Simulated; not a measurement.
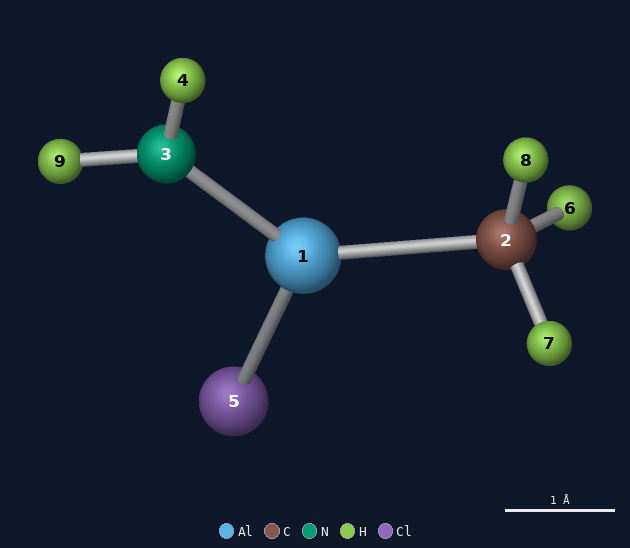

Atoms carry their numbers in the input. The geometry was computed by an optimisation with PBE0-D4/def2-TZVP.

Give the bond lengths.

| bond | length (Å) |
| --- | --- |
| Al1–C2 | 1.937 |
| Al1–N3 | 1.760 |
| Al1–Cl5 | 2.107 |
| C2–H6 | 1.094 |
| C2–H7 | 1.094 |
| C2–H8 | 1.093 |
| N3–H4 | 1.007 |
| N3–H9 | 1.007 |

The PBE0-D4/def2-TZVP run behind this (9 atoms in its input) took 37 s of wall time on 4 threads of Arm Neoverse V2. The host was shared with other jobs. The program was a development build.
